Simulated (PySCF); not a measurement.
## Single-point calculation of SeO$_{2}$

System: SeO$_{2}$ (selenium dioxide), SMILES O=[Se]=O.
Method: PBE0/def2-TZVPP, RKS (PySCF 2.14.0).

The geometry comes from this level: GFN2-xTB.

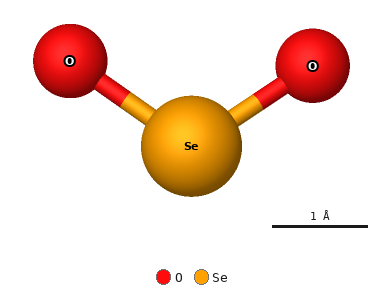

Fig. 1: The structure as given in the input (ball-and-stick view, seen at an oblique angle).

## Input file (input.py)
```python
from pyscf import gto, dft

molecule = gto.M(
    atom='''
O    0.451050  -1.230020   0.101400
Se  -0.535420  -0.070350  -0.271180
O    0.084370   1.300380   0.169780
''',
    verbose=3,
    basis='def2-tzvpp',
    max_memory=1860,
)

mf = dft.RKS(molecule, xc='pbe0')
mf.conv_tol = 1e-10
mf.grids.level = 5
mf.kernel()
if not mf.converged:
    mf = mf.newton().run(mf.mo_coeff, mf.mo_occ)

e_tot = mf.e_tot
print(f'total energy: {e_tot:.8f} hartree')
```

Launched with:
```bash
OMP_NUM_THREADS=1 python input.py
```

## Output
```
converged SCF energy = -2551.55503923254
total energy: -2551.55503923 hartree
```

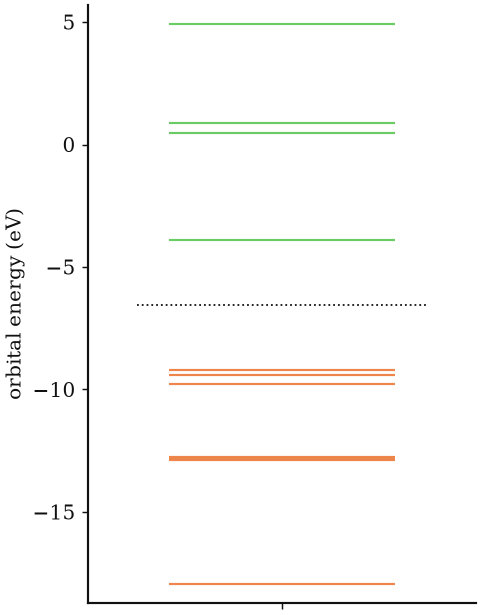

Fig. 2: Orbital energies near the frontier; the dotted line parts filled from empty levels, and levels within 0.02 eV of each other stand side by side. Highest filled −9.22 eV, lowest empty −3.89 eV, 5.33 eV apart.

## Results in brief

```csv
quantity,value
outcome,converged
total energy,−2551.555039 hartree
basis functions,110
HOMO,−9.22 eV
LUMO,−3.89 eV
dipole moment,2.98 D
hardware,"1 thread of Arm Neoverse V2, 24 GiB of memory available, shared host"
wall time,13 s
peak memory,0.57 GiB
```
